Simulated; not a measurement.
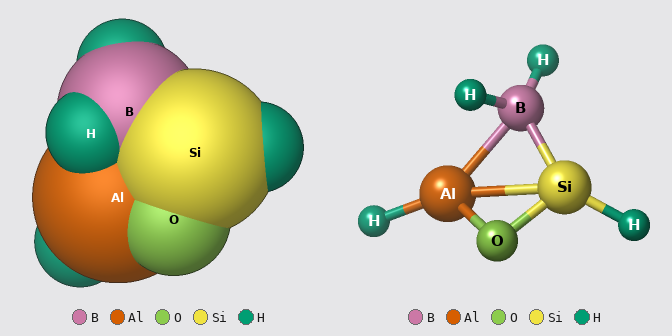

The same structure drawn twice, from different directions.

Computed geometry: PBE0-D4/def2-TZVP optimisation. No frequency run is at hand to confirm it as a minimum.

Which formula does it have?

AlBH4OSi, 8 atoms: 1 aluminium, 1 boron, 4 hydrogen, 1 oxygen and 1 silicon.

How many bonds of each kind are drawn?

2 B–H, 1 Al–B, 1 Al–O, 1 Al–H, 1 Si–H, 1 B–Si, 1 O–Si, 1 Al–Si. Sticks follow a distance rule.

How many sets of symmetry-equivalent atoms are there?

8: 1 B, 1 Al, 1 O, 1 Si, 1 H, 1 H, 1 H, 1 H.

Give the symmetry (Schoenflies symbol).

C1.

The parts below concern this one geometry. Atoms keep their numbers from picture to picture.

Shape

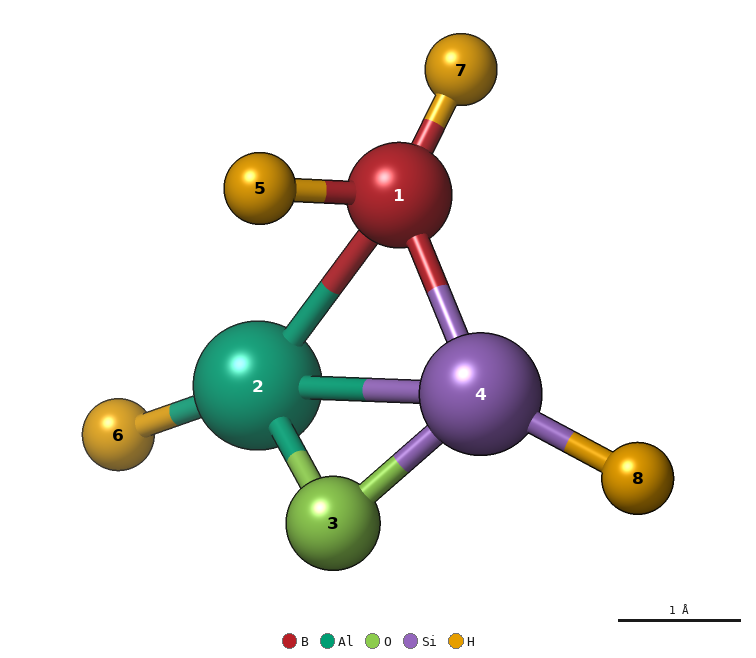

Numbered structure. No frequency run is at hand to confirm it as a minimum.

Which atoms are bonded, and how long are the bonds?

```
   bond  length (Å)
 B1–Al2       2.122
 B1–Si4       1.900
  B1–H5       1.245
  B1–H7       1.188
 Al2–O3       1.783
Al2–Si4       2.401
 Al2–H6       1.575
 O3–Si4       1.640
 Si4–H8       1.491
```

Electronic properties

No frequency run is at hand to confirm it as a minimum. Method: RKS PBE0-D4/def2-TZVPP.

Predict the main results.

- HOMO energy (Kohn–Sham orbital): −6.44 eV
- LUMO energy (Kohn–Sham orbital): −1.99 eV
- HOMO–LUMO gap: 4.45 eV
- dispersion correction: −14.3 kJ/mol

Dipole moment

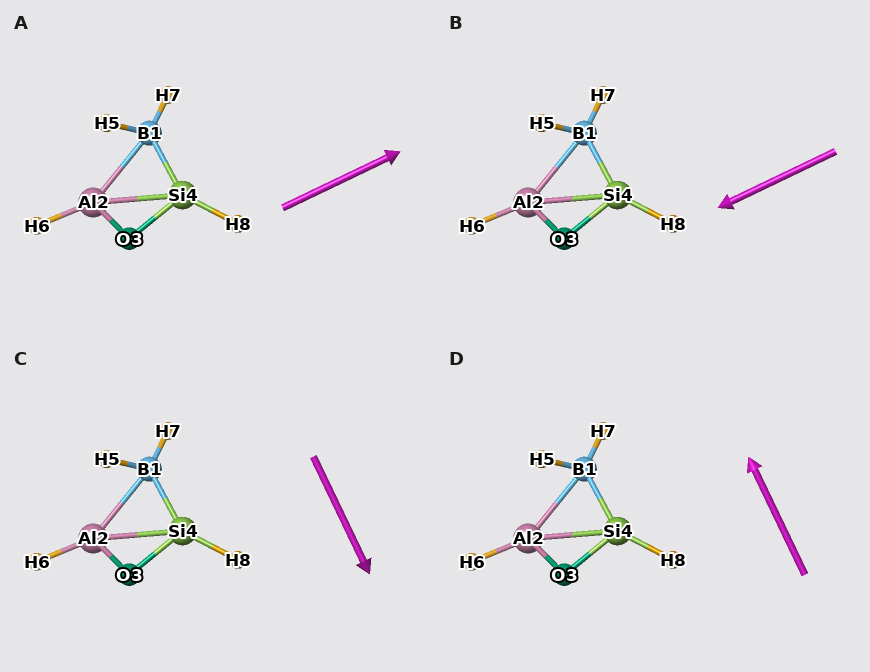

The same molecule four times, each with an arrow. No frequency run is at hand to confirm it as a minimum. Level of theory: RKS PBE0-D4/def2-TZVP.

Which arrow points along the dipole moment, from the negative to the positive end?

C. The dipole moment is 0.76 D; it points from the side of H5, H7 to the side of H8 (the outermost atoms at the two ends).

Charges

The questions are on Mulliken charges. No frequency run is at hand to confirm it as a minimum. Method: RKS PBE0-D4/def2-TZVP.

List the Mulliken charges.

```json
{"atom": "B1", "value (e)": "−0.33"}
{"atom": "Al2", "value (e)": "0.36"}
{"atom": "O3", "value (e)": "−0.42"}
{"atom": "Si4", "value (e)": "0.36"}
{"atom": "H5", "value (e)": "0.06"}
{"atom": "H6", "value (e)": "−0.07"}
{"atom": "H7", "value (e)": "0.04"}
{"atom": "H8", "value (e)": "0.00"}
```

Mulliken values depend strongly on the basis set and can even reverse the polarity of a bond.

Wall-clock times with 8 atoms in the input: PBE0-D4/def2-TZVPP, 3.3 s; PBE0-D4/def2-TZVP, 35 s. They ran on 2 threads of Arm Neoverse V2. Launch command: `dft run in.yaml --threads 2 --pin off --events-out ev --progress --plain --max-ram 4352MiB`. The times give a sense of scale, and aren't a controlled comparison. The hosts were shared, and the program was a development build.
